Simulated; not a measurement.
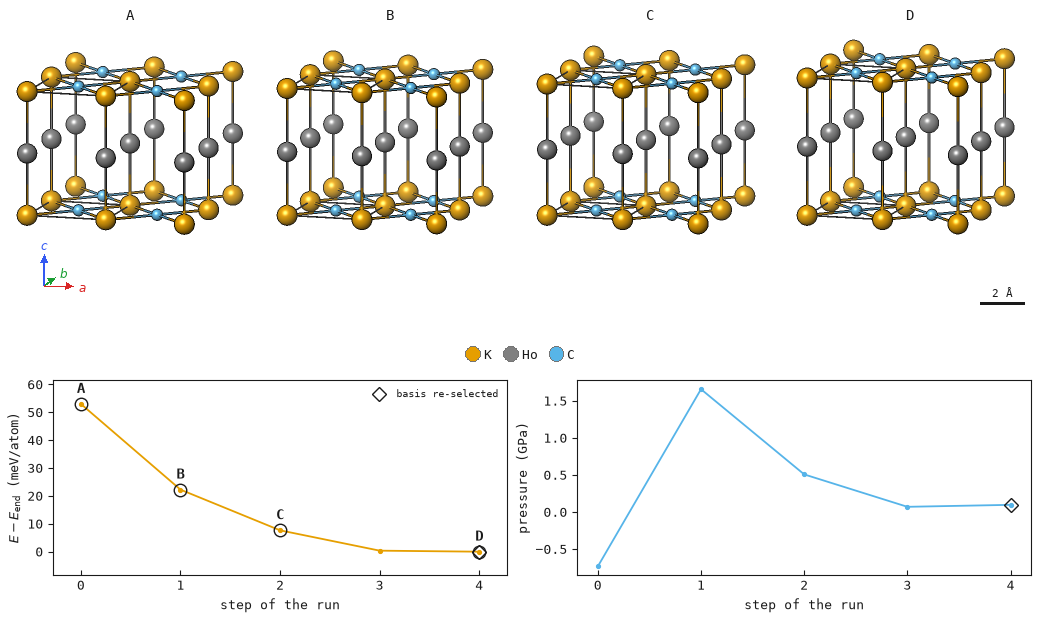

Frames of a relaxation of a crystal of KHoC (a generated structure, set up in P4/mmm) (coarse preliminary run), marked on the history of the run. The picture is a ball-and-stick view of the cell of the calculation, repeated 2 × 2 × 1 with one cell outlined, seen slightly off an axis.

Theory: DFT PBE, scalar-relativistic, plane waves, PAW; 4f electrons in the core of a trivalent norm-conserving potential. Set-up: plane-wave cutoff 690 eV; k-point mesh 4 × 4 × 4; occupations gaussian; smearing width 0.1 eV; no spin polarisation; cell and atoms relaxed; force threshold 0.04 eV/Å; at most 70 steps.

Question: What happens along the run?

Answer: Over 3 accepted moves (4 points after the start) the energy falls by 53.0 meV per atom. All forces vanish by symmetry, so only the cell relaxes. The pressure goes from −0.73 to 0.10 GPa. At 1 point the geometry stayed and the basis and grid were re-selected for the new cell (energy shift of 0.4 meV per atom at most each time). The atoms keep their places relative to the cell (all moves are under 0.005 Å). The drawn cell changes as follows: a = b 3.798 → 3.643 Å (−4.1 %), c 5.815 → 6.452 Å (+11.0 %); the volume changes by +2.1 %. Near-neighbour distances that change, for instance: Ho–K 2.907 → 3.226 Å, C–K 2.686 → 2.576 Å. The space group stays P4/mmm (No. 123). The run took 42 s on 1 thread of Intel(R) Xeon(R) Processor @ 2.50GHz (Skylake/Cascade Lake) (shared host), peak memory 0.4 GiB. From step 0 to 1: volume −7.3 %, energy −30.7 meV per atom. From step 1 to 2: volume +5.6 %, energy −14.6 meV per atom. From step 2 to 4: volume +4.2 %, energy −7.7 meV per atom.

Limits of the set-up: the k-point mesh is coarse for a cell with partly filled bands.
